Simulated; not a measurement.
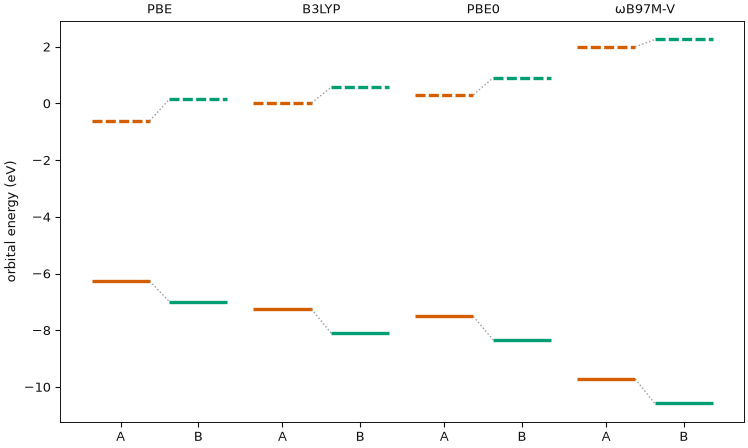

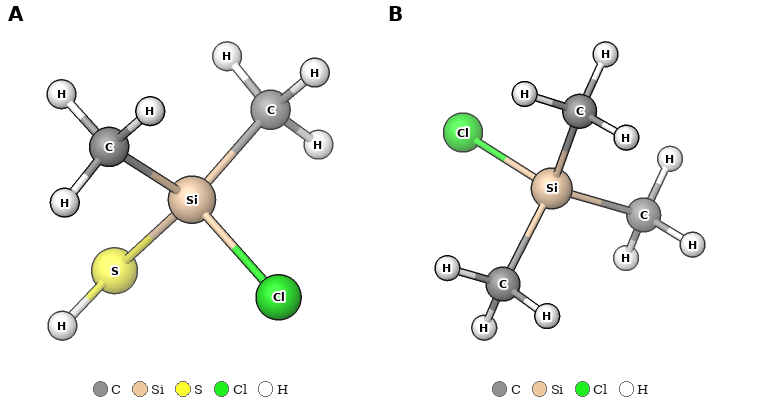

One change: A, C₂H₇ClSSi (SMILES C[Si](C)(S)Cl), becomes B, C₃H₉ClSi (SMILES C[Si](C)(C)Cl). SH on Si is replaced by CH₃. HOMO (solid) and LUMO (dashed) computed in def2-TZVPP at PBE0-D4/def2-TZVP geometries, both minima by their frequencies, gas phase. Empty levels above zero depend strongly on the basis.

### What does the change do to HOMO and LUMO?

PBE: the HOMO falls by 0.72 eV, the LUMO rises by 0.76 eV, and the separation goes from 5.66 to 7.13 eV. B3LYP: the HOMO falls by 0.84 eV, the LUMO rises by 0.55 eV, and the separation goes from 7.27 to 8.67 eV. PBE0: the HOMO falls by 0.82 eV, the LUMO rises by 0.60 eV, and the separation goes from 7.82 to 9.23 eV. ωB97M-V: the HOMO falls by 0.86 eV, the LUMO rises by 0.26 eV, and the separation goes from 11.71 to 12.84 eV.

### Do the functionals agree on the effect?

They agree on the direction for both levels; the HOMO shift lies between −0.86 and −0.72 eV and the LUMO shift between 0.26 and 0.76 eV, while the separations themselves differ by up to 6.1 eV between functionals.
